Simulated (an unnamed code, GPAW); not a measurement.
# STM contrast on Ba/Mo(110)

Aim: Tersoff-Hamann images of Ba/Mo(110) at several biases.

Calculated with GPAW 26.7.0 and the unnamed code; unnamed-code plane waves; slab in vacuum with a dipole correction, relaxation; PAW set soft_1, in the first sound run; inputs show where later runs differ.

## (1) The structure

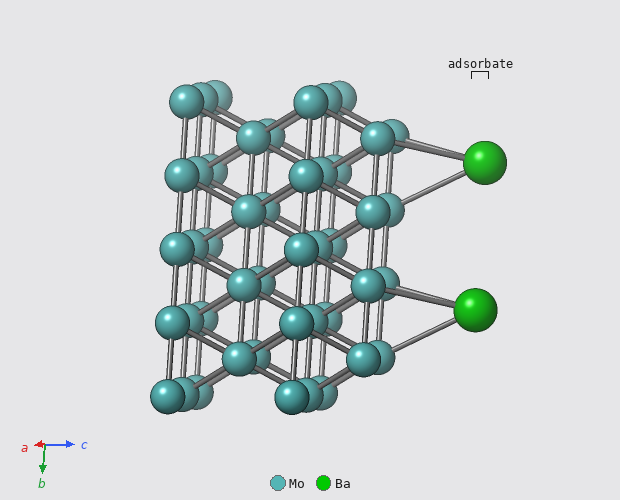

The cell as given, from the side, with the c axis across the page (molybdenum teal, barium green). 1×2×1 cells are drawn. Some periodic images of atoms are drawn too.

The cell holds 17 atoms: 16 Mo and 1 Ba. Its edges and angles: a = 5.456 Å, b = 5.456 Å, c = 26.248 Å, α = 90.0°, β = 90.0°, γ = 70.5°. Vacuum lies along c.

## (2) Relaxing the atoms

Forces are removed first; all later runs use this geometry. The lowest 12 atoms are held at bulk positions and keep their forces.

File input.yaml:

```yaml
crystal:
  lattice:
    - [4.4547727215, -3.15, 0.0]
    - [4.4547727215, 3.15, 0.0]
    - [0.0, 0.0, 26.2483430721]
  atoms:
    - { symbol: Mo, position: [0.0, 0.0, 0.3047811429] }
    - { symbol: Mo, position: [0.25, 0.25, 0.389639313] }
    - { symbol: Mo, position: [0.0, 0.0, 0.474497483] }
    - { symbol: Mo, position: [0.25, 0.25, 0.5593556531] }
    - { symbol: Mo, position: [0.0, 0.5, 0.3047811429] }
    - { symbol: Mo, position: [0.25, 0.75, 0.389639313] }
    - { symbol: Mo, position: [0.0, 0.5, 0.474497483] }
    - { symbol: Mo, position: [0.25, 0.75, 0.5593556531] }
    - { symbol: Mo, position: [0.5, 0.0, 0.3047811429] }
    - { symbol: Mo, position: [0.75, 0.25, 0.389639313] }
    - { symbol: Mo, position: [0.5, 0.0, 0.474497483] }
    - { symbol: Mo, position: [0.75, 0.25, 0.5593556531] }
    - { symbol: Mo, position: [0.5, 0.5, 0.3047811429] }
    - { symbol: Mo, position: [0.75, 0.75, 0.389639313] }
    - { symbol: Mo, position: [0.5, 0.5, 0.474497483] }
    - { symbol: Mo, position: [0.75, 0.75, 0.5593556531] }
    - { symbol: Ba, position: [0.42, 0.42, 0.6952188571] }
kpoints:
  mp_grid: { grid: [6, 6, 1] }
hamiltonian:
  xc: pbe
  pseudopotentials: { kind: paw, paw: { folder: soft_1 } }
scf:
  occupations: { method: fermi_dirac, width: 0.1 }
efield:
  axis: 3
  dipole_correction: true
  ramp_width: 0.05
relax:
  f_tol: 0.02
  max_steps: 60
  constraints: [{ sites: [0, 1, 2, 4, 5, 6, 8, 9, 10, 12, 13, 14] }]
output:
  write_potential: true
  write_density: true
  volumetric_format: npy
```

The run is started by

```
$ dft run input.yaml --threads 4 --pin off --max-ram 8192MiB --backend cpu --events-out ev --progress --plain --runs-dir out
```

Numbers of over 12 decimals in the logs are rounded to 6 here.

The log of the run:

```text
Engine: dft, aarch64-unknown-linux-gnu
Pseudopotentials: kind: paw
Pseudopotential: Mo, paw, valence charge 14, recommended cutoff 420 eV (normal), soft_1/Mo.paw
Pseudopotential: Ba, paw, valence charge 10, recommended cutoff 420 eV (normal), soft_1/Ba.paw
Functional definition: PBE
  parameter kappa = 0.804
  parameter beta = 0.066725
  exchange = pbe_x(kappa = kappa, mu = beta*pi^2/3)
  correlation = pbe_c(beta = beta)
Crystal: 17 atoms, lattice volume = 736.662 Å³
Basis set: ecut = 420 eV, 14399 PW (Γ), exchange–correlation on 80×80×360 points (8 copies of the dense FFT grid, shifted against one another)
Bands: 141, of which v1, the nominal top of the filled ones, is band 117 counted from 1 (116 counted from 0)
Symmetry: 2 space group operations
Space group: Cm (ITA 8), of the structure as read, at distance tolerance 9.0e-5 Å
k-points: 13 of 36 (time reversal used)
Non-local potential: Mo, projectors of the file, l = 0: 3, l = 1: 2, l = 2: 2, l = 3: 1
Non-local potential: Ba, projectors of the file, l = 0: 3, l = 1: 2, l = 2: 2, l = 3: 2
PAW form: soft (Blöchl's): semilocal exchange-correlation on the pseudo side does not see the compensation charge
PAW one-centre angular grid: Mo, 590 points (default); XC on 64 Gauss nodes
PAW one-centre angular grid: Ba, 194 points (default); XC on 64 Gauss nodes
Initial density: superposition of atomic densities (neutral atoms: chi_scale 0, normalization atom)
Initial wavefunctions: pseudopotential atomic-orbital guess
Functional: x = pbe(κ = 0.804, μ = 0.219515), c = pbe(β = 0.066725)
SCF iter   1: F=—  HF=-85252.134010 eV  |F-HF|=—  |Δ(HF+E_count)|=         —  Δρ=5.94e-2  dr2=9.45e1  ethr=3.10e-3  p=0.000 e·Å  D=1.09e-8 V/Å  ΔV_dip=-0.00 eV  dr2_dipole=5.19e0  V_vac-E_F(+/−)=6.02/6.02 eV  ⟨swp⟩=9.8  Hψ=9340  notcnv=0
efield: sawtooth ramp at fractional position 0.9750 (placed from the atoms, in the widest stretch of the axis that holds none; the zero of the levels goes with the place), width 0.0500; the density the first Hamiltonian is built on has a dipole p = 0.000 e·Å; the dipole correction subtracts the counter field D = 1.09e-8 V/Å, which shifts the + side's vacuum level by -0.00 eV against the − side's; the planar-averaged density in the ramp window peaks in size at 1.4e-6 e/Å³
preconditioner: auto → LDOS  [metal: Δε(μ)=0.011 eV  Ē_g=4.837 eV  σ=0.100 eV  W_gap=0.03  n_scr=126 (ndim 8)  ℏωp=14.0 eV  f_vac=0.494  D(μ)=16.20/eV (n_scr^D=92)  β→1.0]
SCF iter   2: F=—  HF=-85297.379020 eV  |F-HF|=—  |Δ(HF+E_count)|=    4.52e1  Δρ=7.95e-2  dr2=4.11e3  ethr=3.10e-3  p=1.709 e·Å  D=4.20e-1 V/Å  ΔV_dip=-11.02 eV  dr2_dipole=4.51e3  V_vac-E_F(+/−)=-5.00/6.02 eV  ⟨swp⟩=32.5  Hψ=33997  notcnv=0  recentre
SCF iter   3: F=—  HF=-85245.368663 eV  |F-HF|=—  |Δ(HF+E_count)|=    5.20e1  Δρ=4.21e-2  dr2=6.03e1  ethr=3.10e-3  p=0.041 e·Å  D=1.01e-2 V/Å  ΔV_dip=-0.27 eV  dr2_dipole=5.64e0  V_vac-E_F(+/−)=5.66/5.92 eV  ⟨swp⟩=23.9  Hψ=18124  notcnv=0
SCF iter   4: F=—  HF=-85240.303971 eV  |F-HF|=—  |Δ(HF+E_count)|=    5.06e0  Δρ=1.76e-2  dr2=2.18e1  ethr=3.10e-3  p=-0.470 e·Å  D=-1.15e-1 V/Å  ΔV_dip=3.03 eV  dr2_dipole=7.05e0  V_vac-E_F(+/−)=8.49/5.52 eV  ⟨swp⟩=11.8  Hψ=6132  notcnv=0
SCF iter   5: F=—  HF=-85239.167398 eV  |F-HF|=—  |Δ(HF+E_count)|=    1.14e0  Δρ=4.26e-3  dr2=6.13e0  ethr=3.10e-3  p=-0.906 e·Å  D=-2.23e-1 V/Å  ΔV_dip=5.84 eV  dr2_dipole=6.51e0  V_vac-E_F(+/−)=10.73/5.01 eV  ⟨swp⟩=10.3  Hψ=5057  notcnv=0
SCF iter   6: F=—  HF=-85238.840677 eV  |F-HF|=—  |Δ(HF+E_count)|=   3.27e-1  Δρ=3.18e-3  dr2=4.68e0  ethr=2.62e-3  p=-0.809 e·Å  D=-1.99e-1 V/Å  ΔV_dip=5.21 eV  dr2_dipole=5.23e0  V_vac-E_F(+/−)=10.03/4.95 eV  ⟨swp⟩=2.5  Hψ=2142  notcnv=0
SCF iter   7: F=—  HF=-85237.810389 eV  |F-HF|=—  |Δ(HF+E_count)|=    1.03e0  Δρ=5.38e-3  dr2=4.82e0  ethr=2.00e-3  p=0.039 e·Å  D=9.55e-3 V/Å  ΔV_dip=-0.25 eV  dr2_dipole=2.59e0  V_vac-E_F(+/−)=4.53/4.85 eV  ⟨swp⟩=10.5  Hψ=6881  notcnv=0
SCF iter   8: F=—  HF=-85237.624546 eV  |F-HF|=—  |Δ(HF+E_count)|=   1.86e-1  Δρ=2.31e-3  dr2=6.23e-1  ethr=2.00e-3  p=0.219 e·Å  D=5.39e-2 V/Å  ΔV_dip=-1.41 eV  dr2_dipole=3.32e-1  V_vac-E_F(+/−)=3.36/4.79 eV  ⟨swp⟩=4.5  Hψ=2535  notcnv=0
SCF iter   9: F=—  HF=-85237.603039 eV  |F-HF|=—  |Δ(HF+E_count)|=   2.15e-2  Δρ=9.47e-4  dr2=1.60e-1  ethr=2.66e-4  p=0.295 e·Å  D=7.24e-2 V/Å  ΔV_dip=-1.90 eV  dr2_dipole=9.80e-2  V_vac-E_F(+/−)=2.84/4.74 eV  ⟨swp⟩=4.6  Hψ=2911  notcnv=0
SCF iter  10: F=—  HF=-85237.602074 eV  |F-HF|=—  |Δ(HF+E_count)|=   9.65e-4  Δρ=2.83e-4  dr2=6.68e-3  ethr=6.84e-5  p=0.304 e·Å  D=7.48e-2 V/Å  ΔV_dip=-1.96 eV  dr2_dipole=3.97e-3  V_vac-E_F(+/−)=2.73/4.69 eV  ⟨swp⟩=4.0  Hψ=2853  notcnv=0
SCF iter  11: F=—  HF=-85237.603842 eV  |F-HF|=—  |Δ(HF+E_count)|=   1.77e-3  Δρ=2.45e-4  dr2=1.99e-2  ethr=2.86e-6  p=0.334 e·Å  D=8.22e-2 V/Å  ΔV_dip=-2.16 eV  dr2_dipole=1.64e-2  V_vac-E_F(+/−)=2.52/4.68 eV  ⟨swp⟩=3.3  Hψ=2924  notcnv=0
SCF iter  12: F=—  HF=-85237.603384 eV  |F-HF|=—  |Δ(HF+E_count)|=   4.58e-4  Δρ=4.89e-5  dr2=4.91e-4  ethr=2.86e-6  p=0.322 e·Å  D=7.91e-2 V/Å  ΔV_dip=-2.08 eV  dr2_dipole=3.64e-4  V_vac-E_F(+/−)=2.59/4.67 eV  ⟨swp⟩=2.4  Hψ=2676  notcnv=0
SCF iter  13: F=—  HF=-85237.603399 eV  |F-HF|=—  |Δ(HF+E_count)|=   1.51e-5  Δρ=2.83e-5  dr2=1.41e-4  ethr=2.10e-7  p=0.323 e·Å  D=7.93e-2 V/Å  ΔV_dip=-2.08 eV  dr2_dipole=1.02e-4  V_vac-E_F(+/−)=2.58/4.67 eV  ⟨swp⟩=3.0  Hψ=2812  notcnv=0
SCF iter  14: F=-85237.603396 eV  HF=-85237.603398 eV  |F-HF|=2.16e-6  |Δ(HF+E_count)|=   9.83e-7  Δρ=8.79e-6  dr2=2.45e-6  ethr=4.27e-9  p=0.324 e·Å  D=7.95e-2 V/Å  ΔV_dip=-2.09 eV  dr2_dipole=1.25e-6  V_vac-E_F(+/−)=2.58/4.67 eV  ⟨swp⟩=16.9  Hψ=20015  notcnv=0
SCF 1 converged in 14 iterations: F = -85237.603396 eV  dr2 = 2.45e-6
  greatest PAW one-centre occupation: 0.999 electrons in one spin orbital (limit 2), on the Mo atom at site 1 (counted from 0), in its partial waves of l = 0
relax step   1: F+E_penalty+E_count = -85237.60339607 eV  Δ(F+E_penalty+E_count) = +0.000e0 eV  max|allowed force component| = 1.107e0 eV/Å  Δτ_max = 0.0000 Å  (14 SCF iters, dr2 threshold 1.00e-5 eV, accepted)
Initial density: handed on by an earlier stage of this run
Initial wavefunctions: those handed on with the density
iter 1 solved again at ethr=2.39e-4 eV; its pass at ethr=3.10e-3 eV (dr2=5.60e-1 eV) is discarded
SCF iter   1: F=—  HF=-85237.811364 eV  |F-HF|=—  |Δ(HF+E_count)|=         —  Δρ=3.77e-3  dr2=4.50e-1  ethr=2.39e-4  p=0.324 e·Å  D=7.95e-2 V/Å  ΔV_dip=-2.09 eV  dr2_dipole=2.86e-2  V_vac-E_F(+/−)=2.59/4.68 eV  ⟨swp⟩=2.1  Hψ=7386  notcnv=0
[...]
relax step   8: F+E_penalty+E_count = -85238.23202780 eV  Δ(F+E_penalty+E_count) = -2.297e-3 eV  max|allowed force component| = 1.062e-2 eV/Å  Δτ_max = 0.1035 Å  (8 SCF iters, accepted)
SCF iter   1: F=—  HF=-85238.232760 eV  |F-HF|=—  |Δ(HF+E_count)|=         —  Δρ=8.25e-4  dr2=1.21e-2  ethr=7.02e-5  p=0.398 e·Å  D=9.78e-2 V/Å  ΔV_dip=-2.57 eV  dr2_dipole=6.30e-4  V_vac-E_F(+/−)=2.08/4.64 eV  ⟨swp⟩=4.8  Hψ=3978  notcnv=0
efield: sawtooth ramp at fractional position 0.9750 (handed on by an earlier solve), width 0.0500; the density the first Hamiltonian is built on has a dipole p = 0.398 e·Å; the dipole correction subtracts the counter field D = 9.78e-2 V/Å, which shifts the + side's vacuum level by -2.57 eV against the − side's; the planar-averaged density in the ramp window peaks in size at 3.2e-6 e/Å³
preconditioner: auto → LDOS  [metal: Δε(μ)=0.019 eV  Ē_g=4.373 eV  σ=0.100 eV  W_gap=0.05  n_scr=126 (ndim 8)  ℏωp=14.0 eV  f_vac=0.534  D(μ)=15.05/eV (n_scr^D=90)  β→1.0]
SCF iter   2: F=—  HF=-85238.232202 eV  |F-HF|=—  |Δ(HF+E_count)|=   5.58e-4  Δρ=2.96e-4  dr2=2.28e-3  ethr=5.17e-6  p=0.400 e·Å  D=9.82e-2 V/Å  ΔV_dip=-2.58 eV  dr2_dipole=9.97e-4  V_vac-E_F(+/−)=2.07/4.64 eV  ⟨swp⟩=2.3  Hψ=2926  notcnv=0
SCF iter   3: F=—  HF=-85238.232250 eV  |F-HF|=—  |Δ(HF+E_count)|=   4.83e-5  Δρ=1.48e-4  dr2=4.76e-4  ethr=9.74e-7  p=0.399 e·Å  D=9.80e-2 V/Å  ΔV_dip=-2.57 eV  dr2_dipole=9.05e-5  V_vac-E_F(+/−)=2.07/4.64 eV  ⟨swp⟩=2.9  Hψ=3177  notcnv=0
SCF iter   4: F=—  HF=-85238.232204 eV  |F-HF|=—  |Δ(HF+E_count)|=   4.59e-5  Δρ=6.55e-5  dr2=9.18e-5  ethr=2.04e-7  p=0.399 e·Å  D=9.79e-2 V/Å  ΔV_dip=-2.57 eV  dr2_dipole=1.78e-5  V_vac-E_F(+/−)=2.07/4.64 eV  ⟨swp⟩=2.9  Hψ=3497  notcnv=0
SCF iter   5: F=—  HF=-85238.232401 eV  |F-HF|=—  |Δ(HF+E_count)|=   1.97e-4  Δρ=3.37e-5  dr2=1.34e-5  ethr=3.92e-8  p=0.398 e·Å  D=9.79e-2 V/Å  ΔV_dip=-2.57 eV  dr2_dipole=1.48e-6  V_vac-E_F(+/−)=2.07/4.64 eV  ⟨swp⟩=2.1  Hψ=2689  notcnv=0
SCF iter   6: F=—  HF=-85238.232401 eV  |F-HF|=—  |Δ(HF+E_count)|=   4.25e-7  Δρ=9.82e-6  dr2=1.33e-6  ethr=5.73e-9  p=0.398 e·Å  D=9.78e-2 V/Å  ΔV_dip=-2.57 eV  dr2_dipole=9.81e-9  V_vac-E_F(+/−)=2.07/4.64 eV  ⟨swp⟩=2.1  Hψ=3041  notcnv=0
SCF iter   7: F=—  HF=-85238.232401 eV  |F-HF|=—  |Δ(HF+E_count)|=   2.37e-7  Δρ=3.16e-6  dr2=1.88e-7  ethr=5.70e-10  p=0.398 e·Å  D=9.78e-2 V/Å  ΔV_dip=-2.57 eV  dr2_dipole=8.81e-10  V_vac-E_F(+/−)=2.07/4.64 eV  ⟨swp⟩=3.0  Hψ=3794  notcnv=0
SCF iter   8: F=-85238.232401 eV  HF=-85238.232401 eV  |F-HF|=2.96e-8  |Δ(HF+E_count)|=   6.99e-8  Δρ=8.97e-7  dr2=3.32e-8  ethr=4.27e-11  p=0.398 e·Å  D=9.78e-2 V/Å  ΔV_dip=-2.57 eV  dr2_dipole=1.31e-8  V_vac-E_F(+/−)=2.07/4.64 eV  ⟨swp⟩=11.9  Hψ=14637  notcnv=0
SCF 9 converged in 8 iterations: F = -85238.232401 eV  dr2 = 3.32e-8
relax step   9: F+E_penalty+E_count = -85238.23240132 eV  Δ(F+E_penalty+E_count) = -3.735e-4 eV  max|allowed force component| = 7.588e-3 eV/Å  Δτ_max = 0.0807 Å  (8 SCF iters, accepted)
NSCF: frozen V_eff on 13 k-points
the band table was solved once a step of the walk had ended and its energy, with any forces and stress, was formed, with the checks that follow a solve (8612 applications of the Hamiltonian). They found nothing against the state; the energy, forces and stress were not computed again (output.eigenvalues in the input reference)
WARN: The output density's exchange-correlation potential varies sharply where the density is thin. Do not read a vacuum level from v_tot or v_xc, or from such a field of the output density. On a cell that repeats whose density bears no net charge and no dipole along the vacuum's axis use v_es (v_loc + v_h of the components); under efield.dipole_correction with no amplitude use v_es + v_field, which holds any externa [...]
SCF converged after 8 iterations
Free energy (F): -85238.232401 eV
Harris-Foulkes:  -85238.232401 eV  (|F-HF|=2.96e-8)
Internal energy: -85237.726665 eV  (E = F + TS)
E sigma→0 (E₀):  -85237.979533 eV
Entropy (-TS):   -0.505736 eV (-29.749 meV/atom)
Fermi energy:    5.815043 eV
Dipole field:    D = 0.097750 V/Å  (p = 0.397945 e·Å, saw-weighted, corrected)
Work function:   Φ+ = 2.0756 eV   Φ− = 4.6415 eV
Levels:          The Fermi level and band energies are counted from a zero that moves with the ramp; work functions are not
--- Per-component energies (eV) ---
  E_band       = -4355.387578
  E_kinetic    = 6893.128262
  E_local      = -329904.454173  (includes V_loc(G=0)·N_el)
  E_nonlocal   = 2472.759715
  E_hartree    = 161186.580395
  E_xc         = -3003.788652
  E_vxc        = -3624.469962  (∫ρ·V_xc dr)
  E_paw        = -56586.132261  (= ΣΔE_a)
  E_vpaw       = -2600.663127  (= ΣTr[D̂ρ^β])
  E_aug_tail   = 0.000784  (compensation charges beyond the density's cutoff)
  E_efield     = 0.019450  (sawtooth field / dipole correction)
  E_vefield    = 35.080829  (∫n·V_field dr)
  E_ewald      = 133704.159817
  E_smearing   = -0.505736  (= −TS)
  E_closure    = -0.000000  (closes the sum)
  Σ components = -85238.232401   (vs F -85238.232401, Δ=0.00e0)
--- Forces (eV/Å), atoms counted from 1 ---
  atom   1  Mo    -0.00010167     0.00000000     0.51120866
  atom   2  Mo    -0.00931815     0.00000000    -0.54585669
  atom   3  Mo     0.00140557    -0.00000000     0.21115595
  atom   4  Mo     0.00087305    -0.00000000    -0.00465916
  atom   5  Mo     0.00006099    -0.00009355     0.48102553
  atom   6  Mo    -0.00002335    -0.02711812    -0.64923509
  atom   7  Mo    -0.00015281    -0.00188007     0.03288795
  atom   8  Mo    -0.00018945     0.00126655     0.00240818
  atom   9  Mo     0.00006099     0.00009355     0.48102553
  atom  10  Mo    -0.00002335     0.02711812    -0.64923509
  atom  11  Mo    -0.00015281     0.00188007     0.03288795
  atom  12  Mo    -0.00018945    -0.00126655     0.00240818
  atom  13  Mo     0.00005117    -0.00000000     0.54085027
  atom  14  Mo     0.00913985    -0.00000000    -0.54646405
  atom  15  Mo    -0.00095336     0.00000000     0.10011876
  atom  16  Mo     0.00106152     0.00000000    -0.00758848
  atom  17  Ba    -0.00155295     0.00000000     0.00710275
  max |Σ_I F_I| component: 4.12e-5 eV/Å
--- Band table (eV; the first three rows and the last of 13) ---
  k-point 0: bands = [... 113 lower, 6.2398, 6.4105, 6.4353, 6.4467, 6.6990, 6.7420, 6.7859, 6.9078, ... 20 higher]
  k-point 1: bands = [... 113 lower, 6.0615, 6.1284, 6.3170, 6.3617, 6.3991, 6.6072, 6.6346, 6.7298, ... 20 higher]
  k-point 2: bands = [... 113 lower, 5.3288, 5.4379, 5.6236, 5.6765, 6.0174, 6.2115, 6.2853, 6.3720, ... 20 higher]
  k-point 12: bands = [... 113 lower, 5.0062, 5.0963, 5.1137, 5.1140, 5.1239, 5.2821, 5.2963, 5.7060, ... 20 higher]
--- Relaxed structure (9 steps of the walk, 9 accepted, 0 SCFs on fresh bases) ---
  F+E_penalty+E_count = -85238.23240132 eV   max|allowed force component| = 7.588e-3 eV/Å
  atoms:
    - { symbol: Mo, position: [0.0, 0.0, 0.304781] }
    - { symbol: Mo, position: [0.25, 0.25, 0.389639] }
    - { symbol: Mo, position: [0.0, 0.0, 0.474497] }
    - { symbol: Mo, position: [0.252609, 0.252609, 0.558489] }
    - { symbol: Mo, position: [-5.551115123125783e-17, 0.5, 0.304781] }
    - { symbol: Mo, position: [0.250000, 0.75, 0.389639] }
    - { symbol: Mo, position: [-5.551115123125783e-17, 0.5, 0.474497] }
    - { symbol: Mo, position: [0.245522, 0.754489, 0.556971] }
    - { symbol: Mo, position: [0.5, -5.551115123125783e-17, 0.304781] }
    - { symbol: Mo, position: [0.75, 0.250000, 0.389639] }
    - { symbol: Mo, position: [0.5, -5.551115123125783e-17, 0.474497] }
    - { symbol: Mo, position: [0.754489, 0.245522, 0.556971] }
    - { symbol: Mo, position: [0.5, 0.5, 0.304781] }
    - { symbol: Mo, position: [0.750000, 0.750000, 0.389639] }
    - { symbol: Mo, position: [0.5, 0.5, 0.474497] }
    - { symbol: Mo, position: [0.747408, 0.747408, 0.558463] }
    - { symbol: Ba, position: [0.500961, 0.500961, 0.665062] }
```

It took 7.2 min on 4 threads of Arm Neoverse V1, shared host; peak memory 2.5 GiB; 28 min of CPU time.

Step by step:

```csv
step,energy less that of the first step (eV),largest force component (eV/Å)
1,0.0000,1.1065
2,-0.1868,1.0572
3,-0.4007,0.8816
4,-0.5497,0.5089
5,-0.5988,0.2680
6,-0.6179,0.0756
7,-0.6263,0.0476
8,-0.6286,0.0106
9,-0.6290,0.0076
```

The run keeps the 2 symmetry operations that it works with, so distortions that break them were not tested.

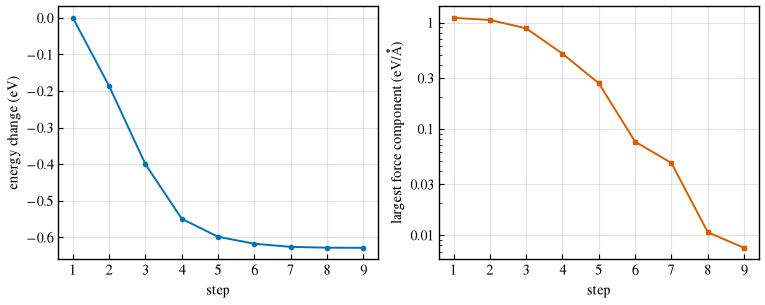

Energy and largest force along the relaxation.

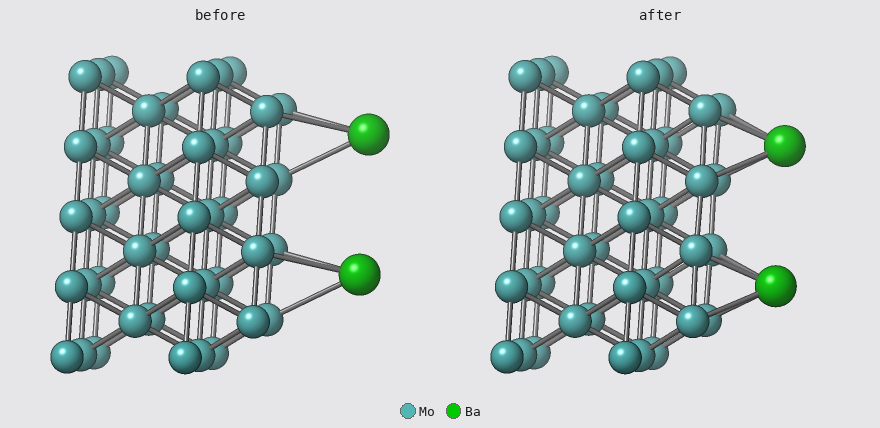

Before and after, at one scale.

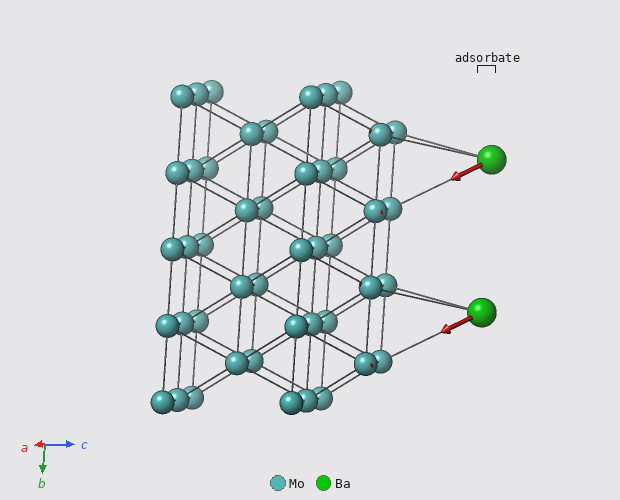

Displacements in the relaxation, exaggerated; the longest in the cell stands for 1.07 Å. 1×2×1 cells are drawn. Some periodic images of atoms are drawn too.

The atoms that moved most (Å):

```csv
atom,dx,dy,dz,length
Ba17,0.721,0.000,-0.792,1.071
Mo8,0.000,0.028,-0.063,0.069
Mo12,0.000,-0.028,-0.063,0.069
Mo16,-0.023,0.000,-0.023,0.033
Mo4,0.023,0.000,-0.023,0.033
```

The relaxed structure:

```
Mo Ba
1.0
     4.45477   -3.15000    0.00000
     4.45477    3.15000    0.00000
     0.00000    0.00000   26.24834
Mo Ba
16 1
Cartesian
  0.0000 0.0000 8.0000
  2.2274 0.0000 10.2274
  0.0000 0.0000 12.4548
  2.2506 0.0000 14.6594
  2.2274 1.5750 8.0000
  4.4548 1.5750 10.2274
  2.2274 1.5750 12.4548
  4.4548 1.6032 14.6196
  2.2274 -1.5750 8.0000
  4.4548 -1.5750 10.2274
  2.2274 -1.5750 12.4548
  4.4548 -1.6032 14.6196
  4.4548 0.0000 8.0000
  6.6822 0.0000 10.2274
  4.4548 0.0000 12.4548
  6.6591 0.0000 14.6587
  4.4633 0.0000 17.4568
```

Numbers from this step:

* free energy: -85238.2324 eV
* smearing term TS: 0.5057 eV
* symmetry operations: 2
* upper work function: 2.076 eV
* lower work function: 4.641 eV
* dipole along the normal: 0.3979 e·Å
* dipole field: 0.09775 V/Å
* vacuum level above: 7.891 eV
* vacuum level below: 10.46 eV

(Continued in part 2 of 3.)

[Logs are printed without paths, hosts, clocks, repeated set-up lines and the standing remarks that a program may print on its own settings, such as how far it seeks lower states.]

[Hosts, paths, dates, database ids (printed as entryN), source tags and the programs' standing remarks are cut or masked in the printed files.]
